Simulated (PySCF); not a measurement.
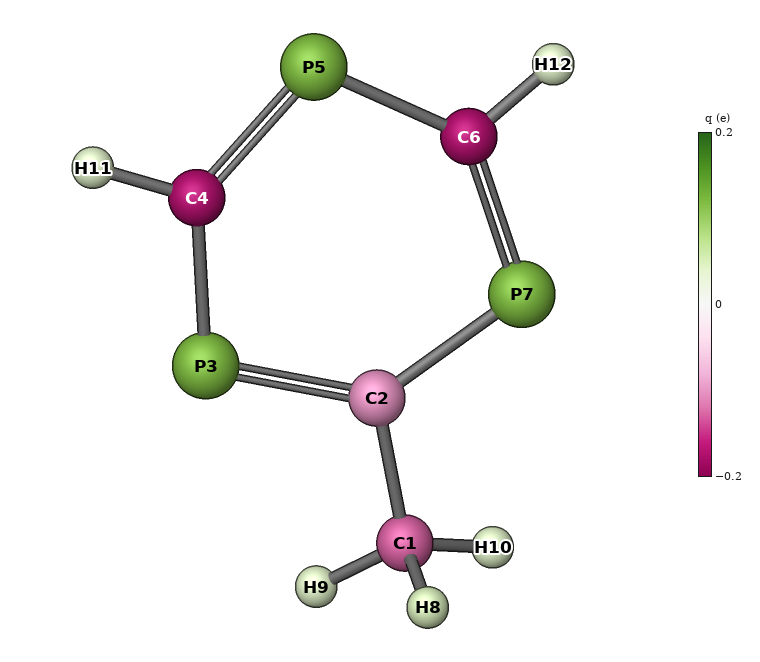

Atoms are coloured by their Hirshfeld charges. Computed geometry: GFN2-xTB optimisation. No frequency run is at hand to confirm it as a minimum. Method: PBE0/pcSseg-1, gas phase (PySCF 2.14.0).

Give the Hirshfeld charges atom by atom.

```tsv
atom	value (e)
C1	−0.13
C2	−0.10
P3	0.12
C4	−0.17
P5	0.12
C6	−0.17
P7	0.12
H8	0.05
H9	0.04
H10	0.04
H11	0.04
H12	0.04
```

The geometry is semi-empirical. Around P such bond lengths and angles can be off by a tenth of an ångström or more and by several degrees, and values that hang on the shape move with them.

Time and hardware: the PBE0/pcSseg-1 NMR shielding run behind this (12 atoms in its input) took 19 s (wall time) on one thread (processor not recorded).
